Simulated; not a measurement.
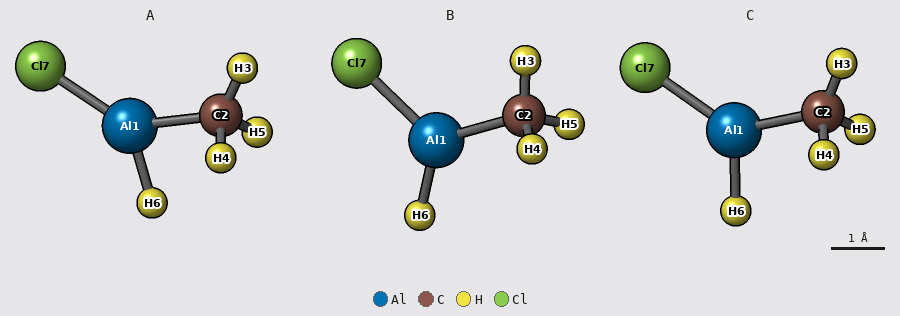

3 geometries from one relaxation of CH4AlCl, in shuffled order. Style: ball-and-stick. Shown at a tilt.

The run was meant to prepare an end point of a later path (reaction) calculation, from a guessed geometry; whether the relaxed structure still is that end point isn't judged here.

Computed with RHF/def2-SVP. Settings: no spin polarisation; force threshold 0.03 eV/Å; at most 50 steps.

> Order the frames from highest to lowest energy.

A, C, B. They are steps 0, 2, 7, at +0.794 eV, +0.209 eV relative to the last. The energy falls by 0.794 eV in 7 geometry steps. The largest force component goes from 1.9 to 0.008 eV/Å. The largest move after the best rigid fit is that of H6, 0.75 Å. By element the largest moves are H 0.75 Å, Cl 0.36 Å, Al 0.30 Å, C 0.06 Å. Among the contacts that change: Al1–Cl7 2.091 → 2.118 Å, Al1–H6 1.544 → 1.571 Å, Al1–C2 1.938 → 1.954 Å. Among the angles between lasting bonds that change: C2–Al1–H6 85.5° → 124.0°, C2–Al1–Cl7 139.8° → 119.9°, H6–Al1–Cl7 134.7° → 116.1°. The run took 10 s on 1 thread of Arm Neoverse V1 (shared host), peak memory 0.12 GiB.

Limits of the set-up: Hartree-Fock leaves out electron correlation.
